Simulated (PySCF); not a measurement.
C$_{4}$H$_{7}$FO

```csv
atom,x (Å),y (Å),z (Å)
F,1.0739,0.9456,1.4896
C,0.8164,0.6784,0.1612
C,-0.6727,0.8345,-0.1359
C,-1.2289,-0.5858,0.0491
O,-0.1289,-1.4820,0.1102
C,1.0737,-0.7954,-0.1464
H,1.4580,1.3568,-0.4086
H,-1.1309,1.5475,0.5457
H,-0.8075,1.1813,-1.1593
H,-1.8840,-0.8741,-0.7810
H,-1.7873,-0.6840,0.9856
H,1.3651,-0.9056,-1.2013
H,1.8531,-1.2174,0.4912
```

Geometry: GFN2-xTB; a saddle point, not a minimum.

Method: PySCF, PBE0/pcSseg-1, SCF density, in a chloroform solvent model, non-relativistic.

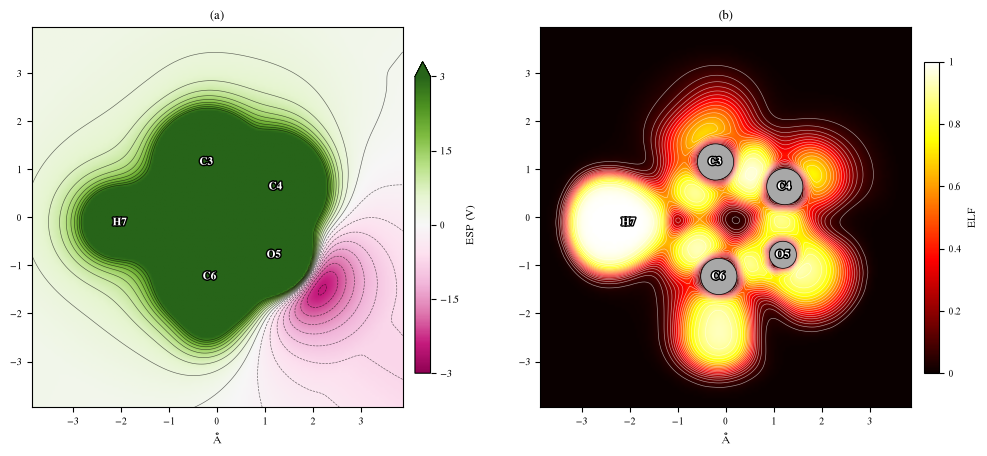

Figure 1. (a) molecular electrostatic potential; (b) ELF on the plane of atoms C4, O5 and C6. Grey discs cover the atomic cores in the ELF map.

### What does the map show?

- The section cuts through C, O and H sites.
- C–O (1.41 Å): the ELF peaks at about 0.90 between the atoms (a polar covalent bond).
- C–C (1.54 Å): the ELF peaks at about 0.95 between the atoms; localised, covalent bonding.
- The ELF also peaks beside O5, away from the bonds: lone-pair regions.
- In this plane, outside the dense part of the molecule, the potential is most negative (−2.5 V) near O5.

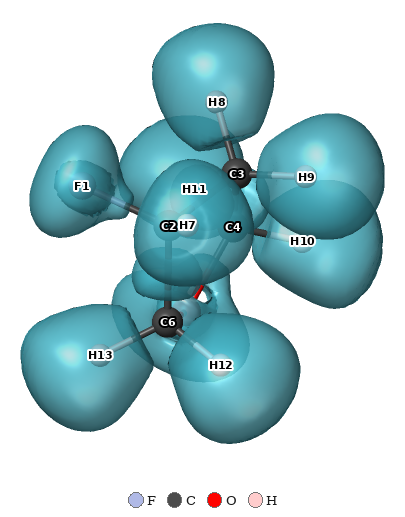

Figure 2. Isosurface of the ELF at 0.75 (cyan), seen at an oblique angle. Only the valence region is drawn (cores and ρ < 0.01 e/Å³ removed).

### Describe the localisation domains.

The ELF exceeds this value in three regions between bonded C–C atoms (shared pairs), seven regions around hydrogen nuclei, one region on F in which the atom's valence shell and bonds are merged and one region on O in which the atom's valence shell and bonds are merged.


C–F (1.38 Å): the ELF peaks at about 0.85 between the atoms: a polar covalent bond.

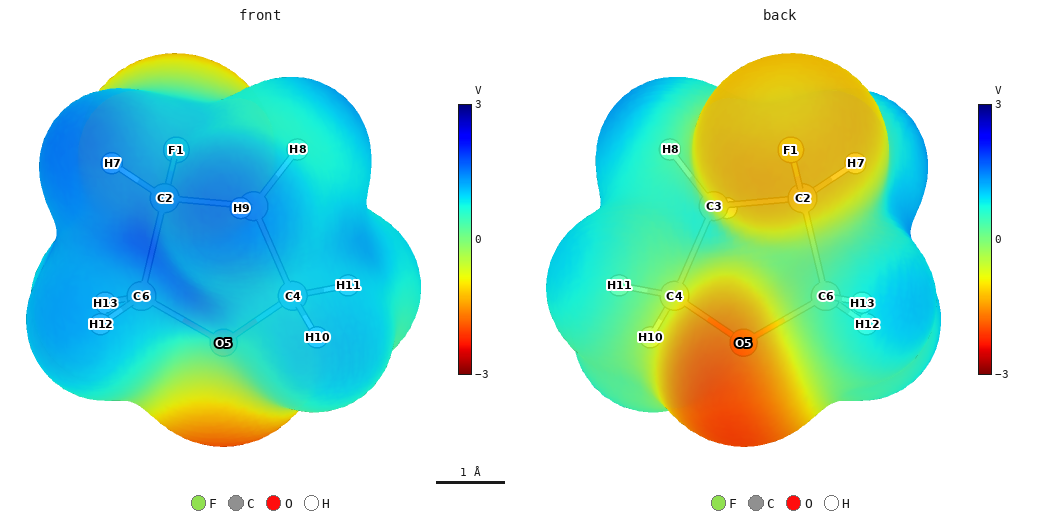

Figure 3. The molecular electrostatic potential painted on the density surface at 0.004 e/bohr³, seen from the front and from behind; red is negative and blue positive.

### Describe the electrostatic potential map.

The most negative region (about −2.1 V) lies over O5, the most positive (about +1.6 V) over C2 and H7. O5 is a likely acceptor of a hydrogen bond.

### How polar is the molecule by this calculation?

Its dipole moment is 2.77 D.

The PBE0/pcSseg-1 NMR shielding run behind this (13 atoms in its input) took 12 s of wall time on one thread of AMD EPYC 7R13, with a peak memory of 0.78 GiB. The host was shared with other jobs.
